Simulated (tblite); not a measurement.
## Run report: C₂H₆OSSi, geometry relaxation (part 2 of 2)

The same run, continued: C₂H₆OSSi, SMILES CC(=O)S[SiH3]; GFN2-xTB geometry optimisation, gas phase (tblite 0.8.0). It belongs to a series of runs on one base structure; here: H on C replaced by SSiH3.

Geometry of the input (Å):
```
C  -2.1062  0.3458  0.5949
C  -0.7316  0.2851  0.0139
O  -0.4131  0.7916  -1.0412
S  0.4095  -0.5945  1.0180
Si 2.2308  -0.4924  -0.0743
H  -2.1072  0.8617  1.5584
H  -2.7583  0.9155  -0.0896
H  -2.5225  -0.6527  0.7114
H  3.2834  -1.2179  0.6854
H  2.6523  0.9233  -0.2201
H  2.0682  -1.1629  -1.3978
```

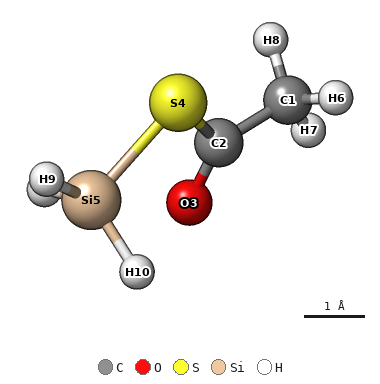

Figure 1. The geometry at step 30 of the log (ball-and-stick view, seen at a tilt; atoms are numbered from 1 in the order of the input).

### Trajectory as extended XYZ, continued
```
11
Properties=species:S:1:pos:R:3:forces:R:3 step=19 energy=-446.64869
C    -2.0373    0.3586    0.5422    0.0890  -0.1100   0.0910
C    -0.6338    0.2320    0.0624    0.1200   0.0080  -0.0330
O    -0.1757    0.6802   -0.9618    0.1120  -0.0840   0.0820
S     0.3940   -0.6722    1.1585    0.0760   0.0550  -0.1410
Si    2.1383   -0.4336   -0.1369    0.1110  -0.0050  -0.0220
H    -2.0076    0.8309    1.5206   -0.1490   0.1390   0.0130
H    -2.6481    0.9193   -0.1579   -0.0270   0.0050   0.0240
H    -2.4211   -0.6474    0.6925   -0.1920  -0.0050  -0.0620
H     3.0981   -1.1677    0.6910   -0.0130   0.0730  -0.1270
H     2.4410    0.9856   -0.2442   -0.0700  -0.0570   0.0800
H     1.8576   -1.0830   -1.4075   -0.0570  -0.0180   0.0940
11
Properties=species:S:1:pos:R:3:forces:R:3 step=20 energy=-446.65475
C    -2.0298    0.3587    0.5385   -0.0420   0.0020   0.0270
C    -0.6239    0.2240    0.0709    0.0390  -0.0210   0.0820
O    -0.1574    0.6684   -0.9502    0.1600  -0.0420  -0.0220
S     0.3894   -0.6801    1.1751    0.2040   0.0480  -0.1960
Si    2.1337   -0.4325   -0.1365    0.0180   0.0150  -0.0330
H    -2.0134    0.8333    1.5163   -0.1160   0.1470   0.0030
H    -2.6357    0.9220   -0.1699    0.0500  -0.0480   0.0910
H    -2.4249   -0.6411    0.6885   -0.1890  -0.0690  -0.0670
H     3.1119   -1.1615    0.6736   -0.0330   0.0670  -0.1090
H     2.4199    0.9917   -0.2406   -0.0590  -0.0870   0.0880
H     1.8358   -1.0802   -1.4066   -0.0330  -0.0110   0.1350
11
Properties=species:S:1:pos:R:3:forces:R:3 step=21 energy=-446.66215
C    -2.0225    0.3583    0.5357   -0.1710   0.1160  -0.0440
C    -0.6124    0.2153    0.0808   -0.0590  -0.0480   0.1810
O    -0.1354    0.6545   -0.9372    0.1610   0.0120  -0.1170
S     0.3882   -0.6878    1.1894    0.3060   0.0130  -0.1840
Si    2.1312   -0.4315   -0.1371   -0.0910   0.0380  -0.0470
H    -2.0242    0.8391    1.5117   -0.0610   0.1220  -0.0230
H    -2.6223    0.9244   -0.1816    0.1290  -0.0940   0.1400
H    -2.4346   -0.6345    0.6828   -0.1440  -0.1020  -0.0650
H     3.1294   -1.1536    0.6511   -0.0330   0.0440  -0.0690
H     2.3963    0.9966   -0.2341   -0.0290  -0.0810   0.0890
H     1.8117   -1.0782   -1.4026   -0.0060  -0.0200   0.1390
11
Properties=species:S:1:pos:R:3:forces:R:3 step=22 energy=-446.66977
C    -2.0180    0.3580    0.5342   -0.2210   0.1630  -0.0860
C    -0.6023    0.2074    0.0915   -0.1190  -0.0590   0.2050
O    -0.1136    0.6408   -0.9247    0.0860   0.0540  -0.1440
S     0.3927   -0.6943    1.1988    0.3190  -0.0360  -0.0990
Si    2.1298   -0.4306   -0.1383   -0.1550   0.0510  -0.0540
H    -2.0382    0.8480    1.5069   -0.0030   0.0710  -0.0520
H    -2.6088    0.9259   -0.1910    0.1640  -0.1010   0.1350
H    -2.4488   -0.6289    0.6759   -0.0670  -0.0840  -0.0530
H     3.1486   -1.1448    0.6263   -0.0280   0.0170  -0.0240
H     2.3742    0.9989   -0.2251    0.0100  -0.0300   0.0800
H     1.7898   -1.0777   -1.3954    0.0130  -0.0470   0.0920
11
Properties=species:S:1:pos:R:3:forces:R:3 step=23 energy=-446.67531
C    -2.0183    0.3583    0.5340   -0.1450   0.1120  -0.0720
C    -0.5975    0.2029    0.0994   -0.0970  -0.0540   0.1460
O    -0.1004    0.6321   -0.9168   -0.0280   0.0610  -0.0850
S     0.4018   -0.6983    1.2013    0.2180  -0.0620   0.0070
Si    2.1279   -0.4297   -0.1396   -0.1210   0.0460  -0.0500
H    -2.0490    0.8561    1.5030    0.0280   0.0240  -0.0570
H    -2.5989    0.9263   -0.1956    0.1290  -0.0560   0.0630
H    -2.4611   -0.6262    0.6701   -0.0010  -0.0340  -0.0350
H     3.1623   -1.1384    0.6080   -0.0340   0.0060  -0.0010
H     2.3614    0.9985   -0.2169    0.0390   0.0380   0.0660
H     1.7772   -1.0791   -1.3880    0.0120  -0.0800   0.0190
11
Properties=species:S:1:pos:R:3:forces:R:3 step=24 energy=-446.67802
C    -2.0199    0.3589    0.5336   -0.0220   0.0200  -0.0260
C    -0.5961    0.2007    0.1041   -0.0340  -0.0420   0.0690
O    -0.0953    0.6285   -0.9131   -0.1050   0.0360   0.0040
S     0.4097   -0.7010    1.2022    0.0830  -0.0490   0.0560
Si    2.1239   -0.4282   -0.1408   -0.0370   0.0390  -0.0540
H    -2.0522    0.8603    1.5003    0.0240   0.0070  -0.0370
H    -2.5925    0.9261   -0.1972    0.0650   0.0020  -0.0190
H    -2.4655   -0.6258    0.6666    0.0180   0.0030  -0.0210
H     3.1655   -1.1351    0.6003   -0.0460   0.0110  -0.0040
H     2.3562    0.9989   -0.2124    0.0480   0.0680   0.0570
H     1.7717   -1.0807   -1.3845    0.0060  -0.0950  -0.0250
11
Properties=species:S:1:pos:R:3:forces:R:3 step=25 energy=-446.67950
C    -2.0207    0.3594    0.5330    0.0520  -0.0440   0.0170
C    -0.5958    0.1989    0.1071    0.0110  -0.0310   0.0220
O    -0.0948    0.6272   -0.9109   -0.1220   0.0100   0.0610
S     0.4148   -0.7033    1.2038   -0.0100  -0.0230   0.0550
Si    2.1204   -0.4264   -0.1423    0.0240   0.0350  -0.0590
H    -2.0523    0.8623    1.4983    0.0120   0.0050  -0.0160
H    -2.5881    0.9262   -0.1985    0.0230   0.0380  -0.0700
H    -2.4664   -0.6259    0.6645    0.0150   0.0190  -0.0120
H     3.1647   -1.1333    0.5973   -0.0550   0.0190  -0.0150
H     2.3544    1.0006   -0.2097    0.0450   0.0650   0.0510
H     1.7691   -1.0830   -1.3837    0.0030  -0.0910  -0.0340
11
Properties=species:S:1:pos:R:3:forces:R:3 step=26 energy=-446.68128
C    -2.0200    0.3595    0.5319    0.0980  -0.0900   0.0550
C    -0.5941    0.1952    0.1124    0.0470  -0.0160  -0.0170
O    -0.0941    0.6249   -0.9065   -0.1050  -0.0220   0.1040
S     0.4203   -0.7072    1.2083   -0.0910   0.0150   0.0250
Si    2.1156   -0.4233   -0.1456    0.0700   0.0300  -0.0590
H    -2.0520    0.8648    1.4952   -0.0030   0.0030   0.0100
H    -2.5807    0.9268   -0.2021   -0.0030   0.0570  -0.1030
H    -2.4669   -0.6255    0.6614    0.0020   0.0260   0.0000
H     3.1624   -1.1303    0.5927   -0.0590   0.0280  -0.0270
H     2.3511    1.0047   -0.2053    0.0390   0.0460   0.0410
H     1.7637   -1.0870   -1.3834    0.0050  -0.0760  -0.0290
11
Properties=species:S:1:pos:R:3:forces:R:3 step=27 energy=-446.68331
C    -2.0178    0.3589    0.5308    0.0900  -0.0930   0.0700
C    -0.5911    0.1892    0.1205    0.0520   0.0000  -0.0350
O    -0.0936    0.6213   -0.8993   -0.0430  -0.0440   0.1060
S     0.4260   -0.7123    1.2153   -0.1360   0.0490  -0.0190
Si    2.1109   -0.4186   -0.1513    0.0750   0.0240  -0.0480
H    -2.0528    0.8685    1.4911   -0.0170  -0.0060   0.0350
H    -2.5698    0.9282   -0.2086   -0.0020   0.0480  -0.1010
H    -2.4688   -0.6242    0.6571   -0.0130   0.0230   0.0180
H     3.1602   -1.1255    0.5846   -0.0500   0.0300  -0.0320
H     2.3464    1.0109   -0.1983    0.0330   0.0190   0.0250
H     1.7558   -1.0937   -1.3830    0.0120  -0.0490  -0.0170
11
Properties=species:S:1:pos:R:3:forces:R:3 step=28 energy=-446.68476
C    -2.0143    0.3577    0.5301    0.0360  -0.0440   0.0450
C    -0.5868    0.1827    0.1288    0.0190   0.0100  -0.0250
O    -0.0904    0.6163   -0.8911    0.0230  -0.0420   0.0630
S     0.4288   -0.7170    1.2227   -0.1130   0.0560  -0.0480
Si    2.1069   -0.4138   -0.1573    0.0310   0.0190  -0.0310
H    -2.0542    0.8720    1.4876   -0.0220  -0.0190   0.0430
H    -2.5581    0.9298   -0.2163    0.0250   0.0110  -0.0590
H    -2.4710   -0.6224    0.6531   -0.0220   0.0110   0.0310
H     3.1582   -1.1201    0.5754   -0.0290   0.0220  -0.0260
H     2.3400    1.0171   -0.1914    0.0310   0.0010   0.0110
H     1.7464   -1.0996   -1.3826    0.0210  -0.0260  -0.0050
11
Properties=species:S:1:pos:R:3:forces:R:3 step=29 energy=-446.68550
C    -2.0127    0.3567    0.5305   -0.0180   0.0060   0.0140
C    -0.5853    0.1798    0.1326   -0.0140   0.0120  -0.0070
O    -0.0895    0.6140   -0.8871    0.0630  -0.0230   0.0070
S     0.4284   -0.7179    1.2248   -0.0580   0.0330  -0.0360
Si    2.1065   -0.4113   -0.1608   -0.0190   0.0160  -0.0150
H    -2.0560    0.8736    1.4868   -0.0190  -0.0280   0.0360
H    -2.5522    0.9303   -0.2202    0.0430  -0.0160  -0.0200
H    -2.4734   -0.6214    0.6518   -0.0210   0.0030   0.0360
H     3.1576   -1.1173    0.5703   -0.0110   0.0110  -0.0150
H     2.3388    1.0198   -0.1875    0.0300   0.0000   0.0020
H     1.7434   -1.1036   -1.3823    0.0240  -0.0130  -0.0020
11
Properties=species:S:1:pos:R:3:forces:R:3 step=30 energy=-446.68597
C    -2.0112    0.3562    0.5307   -0.0410   0.0370  -0.0150
C    -0.5836    0.1779    0.1351   -0.0300   0.0120   0.0040
O    -0.0853    0.6112   -0.8840    0.0600  -0.0060  -0.0230
S     0.4264   -0.7185    1.2268   -0.0050   0.0070  -0.0170
Si    2.1046   -0.4093   -0.1632   -0.0510   0.0130  -0.0050
H    -2.0567    0.8737    1.4868   -0.0160  -0.0280   0.0250
H    -2.5470    0.9304   -0.2236    0.0460  -0.0290   0.0080
H    -2.4743   -0.6207    0.6516   -0.0200  -0.0020   0.0330
H     3.1560   -1.1150    0.5669   -0.0010   0.0050  -0.0080
H     2.3364    1.0219   -0.1857    0.0320   0.0010   0.0000
H     1.7400   -1.1051   -1.3823    0.0270  -0.0100  -0.0010
11
Properties=species:S:1:pos:R:3:forces:R:3 step=31 energy=-446.68637
C    -2.0118    0.3560    0.5316   -0.0460   0.0420  -0.0240
C    -0.5847    0.1781    0.1353   -0.0240   0.0070   0.0080
O    -0.0850    0.6108   -0.8834    0.0510   0.0090  -0.0450
S     0.4245   -0.7172    1.2252    0.0330  -0.0210   0.0160
Si    2.1045   -0.4081   -0.1649   -0.0600   0.0080   0.0050
H    -2.0582    0.8730    1.4882   -0.0130  -0.0240   0.0110
H    -2.5448    0.9299   -0.2248    0.0270  -0.0230   0.0160
H    -2.4761   -0.6204    0.6529   -0.0140   0.0000   0.0250
H     3.1552   -1.1142    0.5657    0.0000   0.0030  -0.0040
H     2.3394    1.0224   -0.1844    0.0260   0.0040  -0.0050
H     1.7421   -1.1076   -1.3825    0.0220  -0.0040  -0.0040
11
Properties=species:S:1:pos:R:3:forces:R:3 step=32 energy=-446.68668
C    -2.0114    0.3563    0.5314   -0.0190   0.0260  -0.0250
C    -0.5838    0.1773    0.1365   -0.0060   0.0020   0.0050
O    -0.0801    0.6085   -0.8817    0.0140   0.0100  -0.0280
S     0.4233   -0.7178    1.2267    0.0400  -0.0280   0.0270
Si    2.1009   -0.4061   -0.1665   -0.0430   0.0030   0.0080
H    -2.0584    0.8719    1.4889   -0.0130  -0.0120  -0.0010
H    -2.5402    0.9295   -0.2273    0.0000  -0.0090   0.0150
H    -2.4765   -0.6199    0.6539   -0.0110   0.0050   0.0130
H     3.1527   -1.1125    0.5638   -0.0060   0.0070  -0.0080
H     2.3386    1.0242   -0.1835    0.0230  -0.0020  -0.0050
H     1.7405   -1.1087   -1.3830    0.0210  -0.0020  -0.0020
11
Properties=species:S:1:pos:R:3:forces:R:3 step=33 energy=-446.68685
C    -2.0124    0.3566    0.5316    0.0050   0.0010  -0.0080
C    -0.5847    0.1777    0.1363    0.0130  -0.0030   0.0020
O    -0.0805    0.6088   -0.8821    0.0000   0.0040  -0.0090
S     0.4237   -0.7177    1.2260    0.0200  -0.0220   0.0270
Si    2.0996   -0.4054   -0.1671   -0.0160   0.0000   0.0070
H    -2.0593    0.8712    1.4897   -0.0120  -0.0060  -0.0070
H    -2.5395    0.9291   -0.2275   -0.0210   0.0070   0.0020
H    -2.4775   -0.6197    0.6550   -0.0060   0.0110   0.0050
H     3.1519   -1.1121    0.5634   -0.0120   0.0100  -0.0110
H     2.3415    1.0244   -0.1830    0.0140  -0.0060  -0.0070
H     1.7428   -1.1104   -1.3833    0.0150   0.0030  -0.0010
11
Properties=species:S:1:pos:R:3:forces:R:3 step=34 energy=-446.68693
C    -2.0123    0.3568    0.5313    0.0170  -0.0100   0.0000
C    -0.5842    0.1774    0.1369    0.0170  -0.0050   0.0010
O    -0.0796    0.6083   -0.8817   -0.0060  -0.0050   0.0100
S     0.4244   -0.7185    1.2271   -0.0010  -0.0090   0.0150
Si    2.0979   -0.4048   -0.1674    0.0010   0.0000   0.0020
H    -2.0597    0.8710    1.4896   -0.0110  -0.0010  -0.0080
H    -2.5386    0.9292   -0.2282   -0.0250   0.0100  -0.0020
H    -2.4779   -0.6194    0.6552   -0.0040   0.0120   0.0000
H     3.1510   -1.1113    0.5624   -0.0120   0.0110  -0.0110
H     2.3418    1.0249   -0.1827    0.0110  -0.0090  -0.0070
H     1.7427   -1.1109   -1.3835    0.0130   0.0050  -0.0010
11
Properties=species:S:1:pos:R:3:forces:R:3 step=35 energy=-446.68699
C    -2.0122    0.3569    0.5310    0.0160  -0.0110   0.0040
C    -0.5838    0.1771    0.1373    0.0110  -0.0060   0.0030
O    -0.0794    0.6081   -0.8815   -0.0030  -0.0100   0.0190
S     0.4250   -0.7192    1.2279   -0.0130   0.0010   0.0040
Si    2.0970   -0.4045   -0.1676    0.0090   0.0000  -0.0010
H    -2.0605    0.8708    1.4894   -0.0070   0.0020  -0.0070
H    -2.5386    0.9294   -0.2284   -0.0200   0.0090  -0.0010
H    -2.4786   -0.6189    0.6554   -0.0010   0.0100  -0.0030
H     3.1506   -1.1106    0.5615   -0.0080   0.0070  -0.0070
H     2.3426    1.0249   -0.1825    0.0080  -0.0070  -0.0070
H     1.7433   -1.1113   -1.3835    0.0090   0.0050  -0.0020
11
Properties=species:S:1:pos:R:3:forces:R:3 step=36 energy=-446.68704
C    -2.0119    0.3569    0.5308    0.0050  -0.0060   0.0030
C    -0.5833    0.1767    0.1378    0.0000  -0.0050   0.0050
O    -0.0788    0.6076   -0.8810    0.0020  -0.0120   0.0200
S     0.4251   -0.7197    1.2287   -0.0150   0.0060  -0.0030
Si    2.0963   -0.4042   -0.1677    0.0080   0.0010  -0.0040
H    -2.0614    0.8707    1.4891   -0.0020   0.0050  -0.0060
H    -2.5388    0.9296   -0.2286   -0.0100   0.0030   0.0030
H    -2.4792   -0.6182    0.6556    0.0010   0.0040  -0.0060
H     3.1502   -1.1099    0.5604   -0.0020   0.0020  -0.0010
H     2.3432    1.0247   -0.1826    0.0060  -0.0030  -0.0070
H     1.7439   -1.1115   -1.3836    0.0060   0.0040  -0.0040
11
Properties=species:S:1:pos:R:3:forces:R:3 step=37 energy=-446.68706
C    -2.0117    0.3569    0.5306   -0.0060   0.0010   0.0010
C    -0.5830    0.1764    0.1382   -0.0070  -0.0040   0.0070
O    -0.0784    0.6072   -0.8806    0.0060  -0.0090   0.0140
S     0.4248   -0.7199    1.2291   -0.0080   0.0040  -0.0030
Si    2.0961   -0.4041   -0.1678    0.0030   0.0010  -0.0040
H    -2.0619    0.8706    1.4890    0.0020   0.0070  -0.0040
H    -2.5392    0.9297   -0.2286   -0.0020  -0.0010   0.0050
H    -2.4795   -0.6178    0.6557    0.0010  -0.0020  -0.0070
H     3.1501   -1.1095    0.5598    0.0030  -0.0020   0.0030
H     2.3438    1.0246   -0.1828    0.0050   0.0010  -0.0060
H     1.7444   -1.1114   -1.3837    0.0040   0.0030  -0.0060
11
Properties=species:S:1:pos:R:3:forces:R:3 step=38 energy=-446.68708
C    -2.0116    0.3569    0.5306   -0.0120   0.0050   0.0000
C    -0.5830    0.1761    0.1386   -0.0100  -0.0020   0.0060
O    -0.0779    0.6068   -0.8800    0.0070  -0.0050   0.0060
S     0.4244   -0.7200    1.2294    0.0000   0.0000   0.0000
Si    2.0960   -0.4039   -0.1679   -0.0020   0.0010  -0.0030
H    -2.0623    0.8706    1.4888    0.0030   0.0080  -0.0010
H    -2.5396    0.9298   -0.2285    0.0020  -0.0020   0.0050
H    -2.4797   -0.6176    0.6556    0.0000  -0.0060  -0.0070
H     3.1500   -1.1092    0.5595    0.0050  -0.0040   0.0050
H     2.3443    1.0244   -0.1832    0.0040   0.0040  -0.0050
H     1.7449   -1.1112   -1.3839    0.0030   0.0020  -0.0060
11
Properties=species:S:1:pos:R:3:forces:R:3 step=39 energy=-446.68710
C    -2.0118    0.3570    0.5305   -0.0140   0.0060   0.0000
C    -0.5831    0.1758    0.1390   -0.0080   0.0000   0.0040
O    -0.0773    0.6062   -0.8793    0.0060  -0.0010  -0.0010
S     0.4240   -0.7201    1.2297    0.0070  -0.0040   0.0040
Si    2.0958   -0.4038   -0.1681   -0.0040   0.0000  -0.0010
H    -2.0625    0.8709    1.4885    0.0030   0.0080   0.0020
H    -2.5399    0.9299   -0.2283    0.0040  -0.0020   0.0020
H    -2.4798   -0.6175    0.6554   -0.0020  -0.0090  -0.0050
H     3.1498   -1.1090    0.5594    0.0040  -0.0040   0.0060
H     2.3448    1.0244   -0.1836    0.0030   0.0050  -0.0040
H     1.7454   -1.1110   -1.3843    0.0010   0.0010  -0.0060
11
Properties=species:S:1:pos:R:3:forces:R:3 step=40 energy=-446.68712
C    -2.0120    0.3570    0.5306   -0.0090   0.0030   0.0010
C    -0.5833    0.1754    0.1396   -0.0030   0.0010   0.0010
O    -0.0768    0.6057   -0.8786    0.0020   0.0020  -0.0050
S     0.4238   -0.7203    1.2300    0.0080  -0.0060   0.0060
Si    2.0955   -0.4036   -0.1683   -0.0030   0.0000   0.0000
H    -2.0625    0.8713    1.4883    0.0010   0.0050   0.0040
H    -2.5401    0.9299   -0.2281    0.0030   0.0000  -0.0020
H    -2.4799   -0.6176    0.6550   -0.0040  -0.0070  -0.0020
H     3.1496   -1.1089    0.5594    0.0020  -0.0030   0.0050
H     2.3454    1.0245   -0.1841    0.0010   0.0040  -0.0030
H     1.7458   -1.1109   -1.3847    0.0000   0.0010  -0.0040
11
Properties=species:S:1:pos:R:3:forces:R:3 step=41 energy=-446.68713
C    -2.0124    0.3571    0.5306   -0.0030   0.0000   0.0020
C    -0.5835    0.1753    0.1399    0.0020   0.0010   0.0000
O    -0.0767    0.6054   -0.8782   -0.0010   0.0020  -0.0030
S     0.4239   -0.7204    1.2302    0.0050  -0.0040   0.0040
Si    2.0954   -0.4035   -0.1685    0.0000  -0.0010   0.0010
H    -2.0625    0.8717    1.4883   -0.0010   0.0020   0.0040
H    -2.5401    0.9300   -0.2281    0.0020   0.0010  -0.0040
H    -2.4800   -0.6178    0.6547   -0.0040  -0.0030   0.0000
H     3.1495   -1.1089    0.5595   -0.0010  -0.0010   0.0030
H     2.3458    1.0247   -0.1844    0.0000   0.0010  -0.0030
H     1.7461   -1.1109   -1.3851    0.0000   0.0020  -0.0020
```

### Summary

| quantity | value |
| --- | --- |
| outcome | converged |
| total energy | −446.6871 eV |
| hardware | 1 CPU thread, shared host |
| peak memory | 0.18 GiB |

Run time: the GFN2-xTB geometry optimisation behind this (11 atoms in its input) needed 0.15 s of wall time on one thread of Intel Xeon 6975P-C. The machine was shared with other jobs.
